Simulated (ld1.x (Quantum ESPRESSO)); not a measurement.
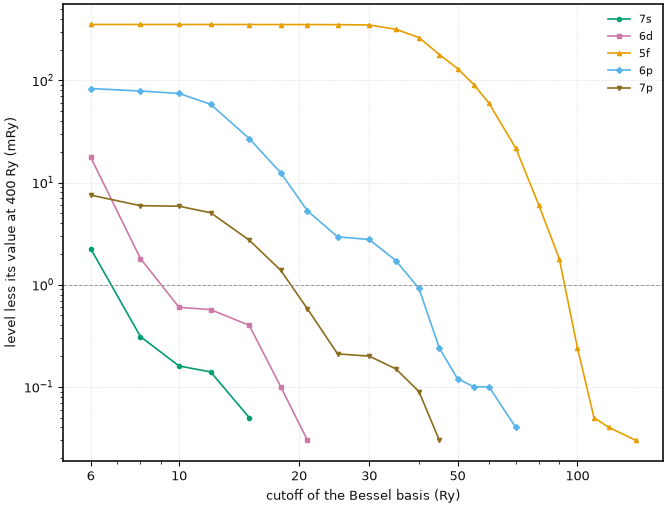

The pseudo-atom Hamiltonian at the reference potential is diagonalised in spherical Bessel functions (20 bohr box) up to the cutoff. Curves: distance of each valence level from its value at 400 Ry.

- Element: thorium
- Generator: ld1.x (Quantum ESPRESSO) 7.5
- Type: norm-conserving Troullier–Martins (semilocal form)
- Functional: LDA (PZ)
- Relativity: scalar-relativistic
- Frozen core: [Xe] 4f14 5d10 6s2
- Valence charge: 10
- Reference configuration: 5f0 6p6 6d2.5 7s1.5 7p0
- Partial waves: 7s (bound): rc 3.40 bohr; 6d (bound): rc 2.35 bohr; 5f (bound, empty): rc 1.55 bohr; 6p (bound): rc 2.05 bohr
- Local potential: the p channel
- Core correction: Bessel-smoothed model core, default radius (core density twice the valence density)

What cutoffs are needed for 10 mRy and 1 mRy in the sum of levels?

40 Ry and 50 Ry, on the ladder of cutoffs that was run.

Which occupied shell is the hardest?

6p: its level needs 40 Ry to come within 1 mRy, against 10 Ry for 6d.

At which cutoff does each level come within 1 mRy for good?

7s: 8 Ry; 6d: 10 Ry; 5f: 100 Ry; 6p: 40 Ry; 7p: 21 Ry.

The calculation behind this took 5.1 s on one thread (processor not recorded).
